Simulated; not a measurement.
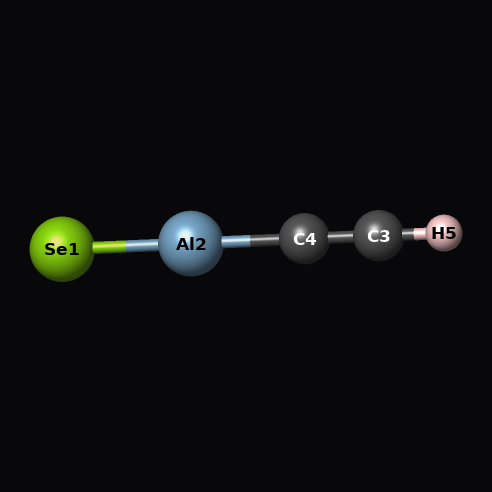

Atoms carry their numbers in the input. The computed structure is the end point of a PBE-D4/def2-SVP optimisation. No frequency run is at hand to confirm it as a minimum.

### How are the neighbours of atom 2 arranged?

Al2 has 2 neighbours (Se1 at 2.14, C4 at 1.89 Å); the arrangement is linear.

### Describe the coordination of atom 3.

C3 has 2 neighbours (C4 at 1.23, H5 at 1.08 Å); the arrangement is linear.

### Describe the coordination of atom 4.

C4 has 2 neighbours (Al2 at 1.89, C3 at 1.23 Å); the arrangement is linear.

Run time: the run behind this (5 atoms in its input) took 12 s on 2 threads of Intel Xeon Platinum 8559C. The host was shared, so the time is rough. The program was a development build.
